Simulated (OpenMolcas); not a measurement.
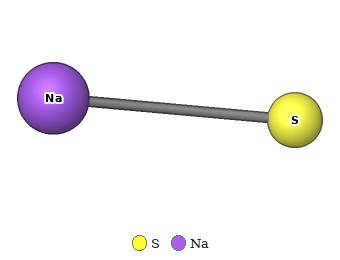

The molecule at the reference distance of 2.881 Å.

Relativistic diatomic calculation: SNa⁺ (part 1 of 2)

- system: SNa⁺.
- method: SA-CASSCF(4,7)/XMS-CASPT2 + RASSI spin-orbit (X2C scalar, AMFI), ANO-RCC-VTZP (OpenMolcas)

Input file:
```
&GATEWAY
Coord
2
angstrom
S 0.0 0.0 0.0
Na 0.0 0.0 2.8810
Basis=ANO-RCC-VTZP
Group=XY
RX2C
AMFI
ANGMom
0.0 0.0 0.0
RICD
&SEWARD
&GUESSORB
&RASSCF
FileOrb=$CurrDir/o31.orb
Symmetry=1
Spin=3
nActEl=4 0 0
Inactive=7 4
RAS2=3 4
CIRoot=2 2 1
Linear
Iterations=120 100
OrbListing=Nothing
PRWF=0.15
>>COPY $Project.RasOrb $CurrDir/o31.orb
>>COPY $Project.rasscf.h5 $CurrDir/r31.h5
&CASPT2
XMultistate=all
Imaginary=0.2
IPEA=0.25
MaxIter=40
>>COPY $Project.JobMix JOB001
&RASSCF
CIOnly
FileOrb=$CurrDir/ref.orb
Symmetry=2
Spin=3
nActEl=4 0 0
Inactive=7 4
RAS2=3 4
CIRoot=2 2 1
Linear
Iterations=120 100
OrbListing=Nothing
PRWF=0.15
>>COPY $Project.RasOrb $CurrDir/o32.orb
>>COPY $Project.rasscf.h5 $CurrDir/r32.h5
&CASPT2
XMultistate=all
Imaginary=0.2
IPEA=0.25
MaxIter=40
>>COPY $Project.JobMix JOB002
&RASSCF
CIOnly
FileOrb=$CurrDir/ref.orb
Symmetry=1
Spin=1
nActEl=4 0 0
Inactive=7 4
RAS2=3 4
CIRoot=4 4 1
Linear
Iterations=120 100
OrbListing=Nothing
PRWF=0.15
>>COPY $Project.RasOrb $CurrDir/o11.orb
>>COPY $Project.rasscf.h5 $CurrDir/r11.h5
&CASPT2
XMultistate=all
Imaginary=0.2
IPEA=0.25
MaxIter=40
>>COPY $Project.JobMix JOB003
&RASSCF
CIOnly
FileOrb=$CurrDir/ref.orb
Symmetry=1
Spin=5
nActEl=4 0 0
Inactive=7 4
RAS2=3 4
CIRoot=1 1 1
Linear
Iterations=120 100
OrbListing=Nothing
PRWF=0.15
>>COPY $Project.RasOrb $CurrDir/o51.orb
>>COPY $Project.rasscf.h5 $CurrDir/r51.h5
&CASPT2
XMultistate=all
Imaginary=0.2
IPEA=0.25
MaxIter=40
>>COPY $Project.JobMix JOB004
&RASSI
Nr of JobIphs=4 2 2 4 1
1 2
1 2
1 2 3 4
1
SpinOrbit
EJob
Omega
MEES
MESO
Properties=4
'AngMom' 3 'Mltpl  1' 1 'Mltpl  1' 2 'Mltpl  1' 3
Thrs=1.0d-4
>>COPY $Project.rassi.h5 $CurrDir/so.h5
```

The first orbital files come from an earlier step.

Command:
```bash
pymolcas m.inp (one call a module block, same work directory)
```

Output (extracts):
```
++    Wave function specifications:
      Number of closed shell electrons          22
      Number of electrons in active shells       4
      Number of inactive orbitals               11
      Number of active orbitals                  7
      Number of secondary orbitals              50
      Spin quantum number                      1.0
      State symmetry                             1
++    Orbital specifications:
      Symmetry species                           1   2
                                                 a   b
      Frozen orbitals                            0   0
      Inactive orbitals                          7   4
      Active orbitals                            3   4
      RAS2 orbitals                              3   4
      Secondary orbitals                        26  24
      Number of basis functions                 36  32
      printout of CI-coefficients larger than  0.15 for root  1
      energy=    -560.512545
      conf/sym  111 2222     Coeff  Weight
             7  200 uu00  -0.98257 0.96544
      printout of CI-coefficients larger than  0.15 for root  2
      energy=    -560.274372
      conf/sym  111 2222     Coeff  Weight
            10  ud0 uu00  -0.76173 0.58024
            25  uu0 du00  -0.51379 0.26398
            55  uu0 ud00   0.36331 0.13199
      Natural orbitals and occupation numbers for root  1
      sym 1:   1.968172   0.001240   0.018074
      sym 2:   0.995455   0.995455   0.010802   0.010802
      Natural orbitals and occupation numbers for root  2
      sym 1:   1.142128   0.850451   0.007004
      sym 2:   0.995489   0.995489   0.004720   0.004720
      RASSCF energy for state  2                   -560.27437171
::    RASSCF root number  1 Total energy:   -560.51254476
::    RASSCF root number  2 Total energy:   -560.27437171
      Von Neumann Entropy (Root   1) =  1.17411
++    Wave function specifications:
      Number of closed shell electrons           8
      Number of electrons in active shells       4
      Number of inactive orbitals                4
      Number of active orbitals                  7
      Number of secondary orbitals              50
      Spin quantum number                      1.0
      State symmetry                             1
      Number of CSFs                           102
      Number of CASSCF root(s) available         2
      CASPT2 state passed to geometry opt.       2
      A file JOBMIX will be created
      This is a MULTI-STATE CASSCF reference
      Number of CI roots used                    2
      These are:                                 1   2
      Off-diagonal elements of Heff are computed
  FINAL CASPT2 RESULT:
      Reference energy:        -560.5125447587
      E2 (Non-variational):      -0.2578093544
      Shift correction:          -0.0012816837
      E2 (Variational):          -0.2590910381
      Total energy:            -560.7716357968
      Reference weight:           0.93822
  FINAL CASPT2 RESULT:
      Reference energy:        -560.2743717071
      E2 (Non-variational):      -0.2504082000
      Shift correction:          -0.0017294292
      E2 (Variational):          -0.2521376292
      Total energy:            -560.5265093362
      Reference weight:           0.93507
       Total XMS-CASPT2 energies:
::    XMS-CASPT2 Root  1     Total energy:   -560.77130723
::    XMS-CASPT2 Root  2     Total energy:   -560.52683790
++    Wave function specifications:
      Number of closed shell electrons          22
      Number of electrons in active shells       4
      Number of inactive orbitals               11
      Number of active orbitals                  7
      Number of secondary orbitals              50
      Spin quantum number                      1.0
      State symmetry                             2
      printout of CI-coefficients larger than  0.15 for root  1
      energy=    -560.475991
      conf/sym  111 2222     Coeff  Weight
            34  u00 2u00   0.99111 0.98230
      printout of CI-coefficients larger than  0.15 for root  2
      energy=    -560.475991
      conf/sym  111 2222     Coeff  Weight
            55  u00 u200  -0.99111 0.98230
      Natural orbitals and occupation numbers for root  1
      sym 1:   0.992840   0.000139   0.008447
      sym 2:   1.984942   0.994710   0.013490   0.005432
      Natural orbitals and occupation numbers for root  2
      sym 1:   0.992840   0.000139   0.008447
      sym 2:   0.994710   1.984942   0.005432   0.013490
      RASSCF energy for state  2                   -560.47599070
::    RASSCF root number  1 Total energy:   -560.47599070
::    RASSCF root number  2 Total energy:   -560.47599070
      Von Neumann Entropy (Root   1) =  1.11962
++    Wave function specifications:
      Number of closed shell electrons           8
      Number of electrons in active shells       4
      Number of inactive orbitals                4
      Number of active orbitals                  7
      Number of secondary orbitals              50
      Spin quantum number                      1.0
      State symmetry                             2
      Number of CSFs                           108
      Number of CASSCF root(s) available         2
      CASPT2 state passed to geometry opt.       2
      A file JOBMIX will be created
      This is a MULTI-STATE CASSCF reference
      Number of CI roots used                    2
      These are:                                 1   2
      Off-diagonal elements of Heff are computed
  FINAL CASPT2 RESULT:
      Reference energy:        -560.4759906749
      E2 (Non-variational):      -0.2725981867
      Shift correction:          -0.0018880598
      E2 (Variational):          -0.2744862465
      Total energy:            -560.7504769214
      Reference weight:           0.92794
  FINAL CASPT2 RESULT:
      Reference energy:        -560.4759906749
      E2 (Non-variational):      -0.2725981979
      Shift correction:          -0.0018880615
      E2 (Variational):          -0.2744862594
      Total energy:            -560.7504769342
      Reference weight:           0.92794
       Total XMS-CASPT2 energies:
::    XMS-CASPT2 Root  1     Total energy:   -560.75047693
::    XMS-CASPT2 Root  2     Total energy:   -560.75047692
++    Wave function specifications:
      Number of closed shell electrons          22
      Number of electrons in active shells       4
      Number of inactive orbitals               11
      Number of active orbitals                  7
      Number of secondary orbitals              50
      Spin quantum number                      0.0
      State symmetry                             1
      printout of CI-coefficients larger than  0.15 for root  1
      energy=    -560.457029
      conf/sym  111 2222     Coeff  Weight
             8  200 ud00  -0.98286 0.96601
      printout of CI-coefficients larger than  0.15 for root  2
      energy=    -560.457029
      conf/sym  111 2222     Coeff  Weight
             7  200 2000  -0.69498 0.48300
             9  200 0200   0.69498 0.48300
      printout of CI-coefficients larger than  0.15 for root  3
      energy=    -560.418740
      conf/sym  111 2222     Coeff  Weight
             7  200 2000  -0.61405 0.37706
             9  200 0200  -0.61405 0.37706
            85  000 2200   0.47219 0.22296
      printout of CI-coefficients larger than  0.15 for root  4
      energy=    -560.351876
      conf/sym  111 2222     Coeff  Weight
             7  200 2000  -0.32311 0.10440
             9  200 0200  -0.32311 0.10440
            85  000 2200  -0.87244 0.76115
      Natural orbitals and occupation numbers for root  1
      sym 1:   1.969230   0.000339   0.017823
      sym 2:   0.994349   0.994349   0.011955   0.011955
      Natural orbitals and occupation numbers for root  2
      sym 1:   1.969230   0.000339   0.017823
      sym 2:   0.994349   0.994349   0.011955   0.011955
      Natural orbitals and occupation numbers for root  3
      sym 1:   1.537989   0.000187   0.011616
      sym 2:   1.216274   1.216274   0.008831   0.008831
      Natural orbitals and occupation numbers for root  4
      sym 1:   0.433176   0.000325   0.010819
      sym 2:   1.760930   1.760930   0.016910   0.016910
      RASSCF energy for state  4                   -560.35187628
::    RASSCF root number  1 Total energy:   -560.45702942
::    RASSCF root number  2 Total energy:   -560.45702942
::    RASSCF root number  3 Total energy:   -560.41874044
::    RASSCF root number  4 Total energy:   -560.35187628
      Von Neumann Entropy (Root   1) =  1.17561
++    Wave function specifications:
      Number of closed shell electrons           8
      Number of electrons in active shells       4
      Number of inactive orbitals                4
      Number of active orbitals                  7
      Number of secondary orbitals              50
      Spin quantum number                      0.0
      State symmetry                             1
      Number of CSFs                           104
      Number of CASSCF root(s) available         4
      CASPT2 state passed to geometry opt.       4
      A file JOBMIX will be created
      This is a MULTI-STATE CASSCF reference
      Number of CI roots used                    4
      These are:                                 1   2   3   4
      Off-diagonal elements of Heff are computed
  FINAL CASPT2 RESULT:
      Reference energy:        -560.4570294993
      E2 (Non-variational):      -0.2675860433
      Shift correction:          -0.0016702044
      E2 (Variational):          -0.2692562477
      Total energy:            -560.7262857470
      Reference weight:           0.93134
  FINAL CASPT2 RESULT:
      Reference energy:        -560.4570294993
      E2 (Non-variational):      -0.2673923657
      Shift correction:          -0.0016629735
      E2 (Variational):          -0.2690553392
      Total energy:            -560.7260848385
      Reference weight:           0.93152
  FINAL CASPT2 RESULT:
      Reference energy:        -560.4187405194
      E2 (Non-variational):      -0.2763591582
      Shift correction:          -0.0021381702
      E2 (Variational):          -0.2784973284
      Total energy:            -560.6972378478
      Reference weight:           0.92425
  FINAL CASPT2 RESULT:
      Reference energy:        -560.3518763549
      E2 (Non-variational):      -0.3067231587
      Shift correction:          -0.0036861458
      E2 (Variational):          -0.3104093045
      Total energy:            -560.6622856594
      Reference weight:           0.90006
       Total XMS-CASPT2 energies:
::    XMS-CASPT2 Root  1     Total energy:   -560.72628576
::    XMS-CASPT2 Root  2     Total energy:   -560.72608483
::    XMS-CASPT2 Root  3     Total energy:   -560.70924859
::    XMS-CASPT2 Root  4     Total energy:   -560.65027492
++    Wave function specifications:
      Number of closed shell electrons          22
      Number of electrons in active shells       4
      Number of inactive orbitals               11
      Number of active orbitals                  7
      Number of secondary orbitals              50
      Spin quantum number                      2.0
      State symmetry                             1
      printout of CI-coefficients larger than  0.15 for root  1
      energy=    -560.291477
      conf/sym  111 2222     Coeff  Weight
             1  uu0 uu00   0.99250 0.98505
      Natural orbitals and occupation numbers for root  1
      sym 1:   0.994117   1.000000   0.005883
      sym 2:   0.996014   0.996014   0.003986   0.003986
      RASSCF energy for state  1                   -560.29147737
::    RASSCF root number  1 Total energy:   -560.29147737
      Von Neumann Entropy (Root   1) =  2.06353
++    Wave function specifications:
      Number of closed shell electrons           8
      Number of electrons in active shells       4
      Number of inactive orbitals                4
      Number of active orbitals                  7
      Number of secondary orbitals              50
      Spin quantum number                      2.0
      State symmetry                             1
      Number of CSFs                            19
      Number of CASSCF root(s) available         1
      CASPT2 state passed to geometry opt.       1
      A file JOBMIX will be created
      This is a CASSCF or RASSCF reference function
  FINAL CASPT2 RESULT:
      Reference energy:        -560.2914774453
      E2 (Non-variational):      -0.2487313200
      Shift correction:          -0.0015752588
      E2 (Variational):          -0.2503065789
      Total energy:            -560.5417840242
      Reference weight:           0.93753
  SPIN-FREE ENERGIES:
  (Shifted by EMIN (a.u.) =       -560.7713072347)
 SF State       Relative EMIN(au)   Rel lowest level(eV)    D:o, cm**(-1)      Abs_M
     1             0.0000000000        0.0000000000              0.0000         0.0
     3             0.0208303004        0.5668213507           4571.7225         1.0
     4             0.0208303133        0.5668217000           4571.7253         1.0
     5             0.0450214790        1.2250968535           9881.0725         2.0
     6             0.0452224048        1.2305643251           9925.1706         2.0
     7             0.0620586482        1.6887018471          13620.2989         0.0
     8             0.1210323139        3.2934570413          26563.5225         0.0
     9             0.2295232105        6.2456447321          50374.5220         0.0
     2             0.2444693363        6.6523495341          53654.8175         0.0
++ Dipole transition strengths (spin-free states):
     for osc. strength at least  1.00000000E-05
      From   To        Osc. strength     Einstein coefficients Ax, Ay, Az (sec-1)    Total A (sec-1)
         1    2       1.31202546E-01  0.00000000E+00  0.00000000E+00  2.51942788E+08  2.51942788E+08
         3    2       9.77260130E-03  5.00979712E+03  1.56992072E+07  0.00000000E+00  1.57042170E+07
         4    2       9.77260074E-03  1.56992044E+07  5.00979626E+03  0.00000000E+00  1.57042142E+07
         7    8       1.66249660E-04  0.00000000E+00  0.00000000E+00  1.85775268E+04  1.85775268E+04
 Electric-quadrupole - electric-quadrupole not included
 Electric-dipole - electric-octupole not included
 Electric-dipole - magnetic-quadrupole not included
   Eigenvalues of complex Hamiltonian:
  (Shifted by EMIN (a.u.) =       -560.7713072347)
 SO State       Relative EMIN(au)   Rel lowest level(eV)    D:o, cm**(-1)      Omega
     1            -0.0001014917        0.0000000000              0.0000         0.0
     2            -0.0000328719        0.0018672393             15.0603         1.0
     3            -0.0000328719        0.0018672387             15.0603         1.0
     4             0.0198780691        0.5436715449           4385.0067         2.0
     5             0.0198785013        0.5436833078           4385.1016         2.0
     6             0.0208628759        0.5704695051           4601.1469         1.0
     7             0.0208628887        0.5704698538           4601.1497         1.0
     8             0.0217273392        0.5939927502           4790.8746         0.0
     9             0.0217441907        0.5944513010           4794.5731         0.0
    10             0.0450761222        1.2293455016           9915.3402         2.0
    11             0.0452766158        1.2348012103           9959.3434         2.0
    12             0.0620877991        1.6922568129          13648.9717         0.0
    13             0.1210877610        3.2977275643          26597.9666         0.0
    14             0.2295233519        6.2484103109          50396.8279         0.0
    15             0.2295234217        6.2484122106          50396.8432         1.0
    16             0.2295234217        6.2484122106          50396.8432         1.0
    17             0.2295236312        6.2484179103          50396.8892         2.0
    18             0.2295236312        6.2484179103          50396.8892         2.0
    19             0.2444694214        6.6551135822          53677.1110         1.0
    20             0.2444694214        6.6551135822          53677.1110         1.0
    21             0.2444695200        6.6551162631          53677.1326         0.0
 Weights of the five most important spin-orbit-free states for each spin-orbit state.
 SO State  Total energy (au)           Spin-free states, spin, and weights
    1        -0.000101       1 1.0  0.9967    3 1.0  0.0014    4 1.0  0.0014    7 0.0  0.0004    8 0.0  0.0001
    2        -0.000033       1 1.0  0.9984    4 1.0  0.0016    3 1.0  0.0000    9 2.0  0.0000    2 1.0  0.0000
    3        -0.000033       1 1.0  0.9984    3 1.0  0.0016    4 1.0  0.0000    9 2.0  0.0000    2 1.0  0.0000
    4         0.019878       3 1.0  0.4989    4 1.0  0.4989    5 0.0  0.0022    9 2.0  0.0000    1 1.0  0.0000
    5         0.019879       3 1.0  0.4989    4 1.0  0.4989    6 0.0  0.0021    9 2.0  0.0000    1 1.0  0.0000
    6         0.020863       3 1.0  0.9984    1 1.0  0.0016    9 2.0  0.0000    2 1.0  0.0000    4 1.0  0.0000
    7         0.020863       4 1.0  0.9984    1 1.0  0.0016    9 2.0  0.0000    2 1.0  0.0000    3 1.0  0.0000
    8         0.021727       4 1.0  0.5000    3 1.0  0.5000    9 2.0  0.0000    5 0.0  0.0000    6 0.0  0.0000
    9         0.021744       4 1.0  0.4984    3 1.0  0.4984    1 1.0  0.0028    8 0.0  0.0005    7 0.0  0.0000
   10         0.045076       5 0.0  0.9978    4 1.0  0.0011    3 1.0  0.0011    9 2.0  0.0000    1 1.0  0.0000
   11         0.045277       6 0.0  0.9979    4 1.0  0.0011    3 1.0  0.0011    9 2.0  0.0000    1 1.0  0.0000
   12         0.062088       7 0.0  0.9995    1 1.0  0.0004    4 1.0  0.0000    3 1.0  0.0000    8 0.0  0.0000
   13         0.121088       8 0.0  0.9995    4 1.0  0.0002    3 1.0  0.0002    1 1.0  0.0001    2 1.0  0.0000
   14         0.229523       9 2.0  1.0000    4 1.0  0.0000    3 1.0  0.0000    2 1.0  0.0000    5 0.0  0.0000
   15         0.229523       9 2.0  1.0000    4 1.0  0.0000    3 1.0  0.0000    2 1.0  0.0000    1 1.0  0.0000
   16         0.229523       9 2.0  1.0000    4 1.0  0.0000    3 1.0  0.0000    2 1.0  0.0000    1 1.0  0.0000
   17         0.229524       9 2.0  1.0000    4 1.0  0.0000    3 1.0  0.0000    6 0.0  0.0000    5 0.0  0.0000
   18         0.229524       9 2.0  1.0000    4 1.0  0.0000    3 1.0  0.0000    6 0.0  0.0000    5 0.0  0.0000
   19         0.244469       2 1.0  1.0000    4 1.0  0.0000    3 1.0  0.0000    9 2.0  0.0000    1 1.0  0.0000
   20         0.244469       2 1.0  1.0000    4 1.0  0.0000    3 1.0  0.0000    9 2.0  0.0000    1 1.0  0.0000
   21         0.244470       2 1.0  1.0000    4 1.0  0.0000    3 1.0  0.0000    8 0.0  0.0000    7 0.0  0.0000
```

(Continued in part 2.) Outcome of the run: converged; components of a degenerate state are split by 44 cm⁻¹.

Timing: the OpenMolcas run behind this (2 atoms in its input) took 17 s (wall time) on one thread of AMD EPYC 9R45 (Zen 5). The host was shared with other jobs.
